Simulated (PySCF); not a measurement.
**NMR shielding calculation of C$_{3}$H$_{7}$NSi**

System: C$_{3}$H$_{7}$NSi, SMILES C=N[SiH]1CC1.
Method: GIAO WP04/pcSseg-2 NMR shielding, non-relativistic, gas phase (PySCF 2.14.0).

The geometry comes from this level: PBE0-D3(BJ)/def2-SVP. Figures and captions count atoms from 1; the log counts them from 0 in places.

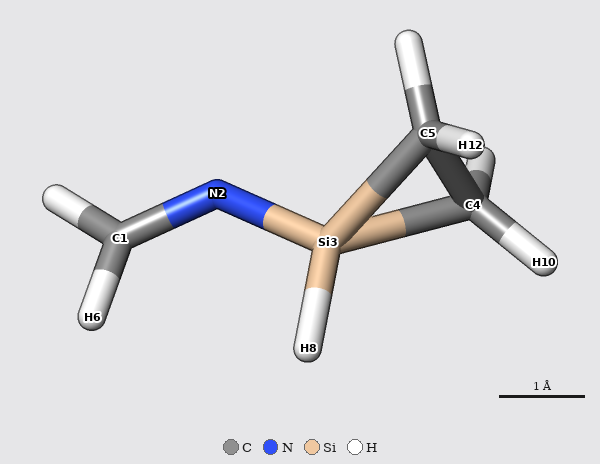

The input geometry (stick view, seen at a tilt; atoms are numbered from 1 in the order of the input). Bond lengths as drawn: C–C 1.54 Å, C–H 1.10 to 1.11 Å, C–N 1.26 Å, C–Si 1.85 Å, H–Si 1.49 Å and N–Si 1.74 Å.

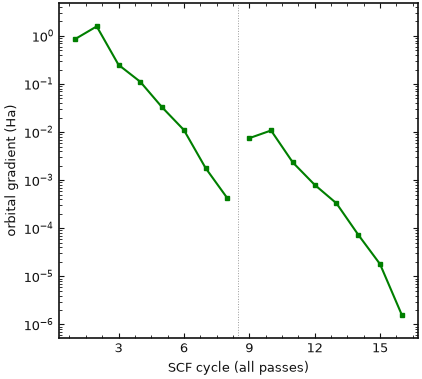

Convergence of the self-consistent field: orbital gradient against the SCF cycle. The dotted line marks the change from a coarse to the final integration grid. The first 8 cycles use a coarse grid, the final grid takes over at cycle 9, and the field converges after 16 cycles in all.

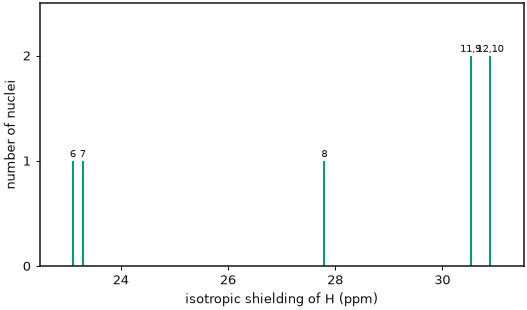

Isotropic shieldings of the hydrogen nuclei in this fixed geometry, labelled by atom number; shielding grows to the right, so chemical shift grows to the left. The least shielded is H6 (23.1 ppm), the most shielded H10 (30.9 ppm).

The input and output of the run follow.

Input file:
```
{"job": {"kind": "nmr", "xc": "WP04", "basis": "pcSseg-2", "pop": false}, "charge": 0, "multiplicity": 1}
C      2.455934    -0.851174     0.132188
N      1.227904    -0.726565     0.400573
Si     0.087262     0.320563    -0.390596
C     -1.677857    -0.239269    -0.360004
C     -1.342731     0.884226     0.642289
H      2.988889    -0.294538    -0.668803
H      3.083773    -1.556028     0.708415
H      0.598167     1.163325    -1.507927
H     -1.894877    -1.223922     0.067841
H     -2.343069     0.021206    -1.190665
H     -1.350770     0.608297     1.702211
H     -1.792868     1.865011     0.453032
```

The first line tells a small driver script what to run in PySCF; the rest is the geometry in Å.

Launch command:
```bash
OMP_NUM_THREADS=1 python <driver script> task.json out
```

Log:
```
coarse grid: 10288 points
cycle   1  E = -470.1302070579  dE =  4.585e-01  |g| = 8.548e-01  |ddm| = 2.395e+00
cycle   2  E = -469.6417056160  dE =  4.885e-01  |g| = 1.579e+00  |ddm| = 2.025e+00
cycle   3  E = -470.2935587727  dE = -6.519e-01  |g| = 2.510e-01  |ddm| = 1.641e+00
cycle   4  E = -470.3060789089  dE = -1.252e-02  |g| = 1.112e-01  |ddm| = 2.071e-01
cycle   5  E = -470.3087593964  dE = -2.680e-03  |g| = 3.283e-02  |ddm| = 9.006e-02
cycle   6  E = -470.3090217975  dE = -2.624e-04  |g| = 1.107e-02  |ddm| = 3.485e-02
cycle   7  E = -470.3090524260  dE = -3.063e-05  |g| = 1.779e-03  |ddm| = 1.054e-02
cycle   8  E = -470.3090532802  dE = -8.542e-07  |g| = 4.189e-04  |ddm| = 2.061e-03
final grid: 94152 points
cycle   9  E = -470.3239704268  dE = -1.010e-04  |g| = 7.476e-03  |ddm| = 4.063e-02
cycle  10  E = -470.3239541380  dE =  1.629e-05  |g| = 1.081e-02  |ddm| = 1.299e-02
cycle  11  E = -470.3239827992  dE = -2.866e-05  |g| = 2.337e-03  |ddm| = 8.549e-03
cycle  12  E = -470.3239839441  dE = -1.145e-06  |g| = 8.035e-04  |ddm| = 1.807e-03
cycle  13  E = -470.3239840635  dE = -1.194e-07  |g| = 3.312e-04  |ddm| = 6.276e-04
cycle  14  E = -470.3239840910  dE = -2.750e-08  |g| = 7.355e-05  |ddm| = 3.090e-04
cycle  15  E = -470.3239840922  dE = -1.252e-09  |g| = 1.805e-05  |ddm| = 7.369e-05
cycle  16  E = -470.3239840923  dE = -8.731e-11  |g| = 1.586e-06  |ddm| = 1.735e-05
converged SCF energy = -470.3239840923

GIAO shielding tensors (ppm)
atom      isotropic    diamagn.    paramagn.     s11        s22        s33       span
  0 C       -5.853     250.499    -256.352   -122.346     -8.365    113.152    235.498
  1 N     -162.060     325.835    -487.895   -521.497   -207.512    242.830    764.327
  2 Si     418.000     883.232    -465.232    314.341    318.226    621.433    307.091
  3 C      171.844     251.337     -79.493    151.567    169.161    194.806     43.240
  4 C      171.808     251.312     -79.505    151.579    169.164    194.680     43.102
  5 H       23.107      30.087      -6.980     20.468     22.480     26.372      5.904
  6 H       23.290      28.453      -5.163     22.345     22.566     24.961      2.616
  7 H       27.799      30.929      -3.130     23.541     26.347     33.509      9.968
  8 H       30.530      31.406      -0.875     25.861     27.679     38.051     12.190
  9 H       30.892      30.475       0.417     26.323     27.630     38.723     12.400
 10 H       30.525      31.396      -0.871     25.854     27.677     38.044     12.190
 11 H       30.892      30.472       0.420     26.326     27.628     38.721     12.395
```

Summary:

| quantity | value |
| --- | --- |
| outcome | converged |
| total energy | −470.323984 hartree |
| HOMO | −7.75 eV |
| LUMO | −3.17 eV |
| dipole moment | 1.49 D |
| isotropic shielding, C | −5.9 to 171.8 ppm |
| isotropic shielding, N | −162.1 ppm |
| isotropic shielding, Si | 418.0 ppm |
| isotropic shielding, H | 23.1 to 30.9 ppm |
| hardware | 1 CPU thread, shared host |
| wall time | 39 s |
| peak memory | 1.1 GiB |

Hardware used: one thread of Arm Neoverse V1. The machine was shared with other jobs.
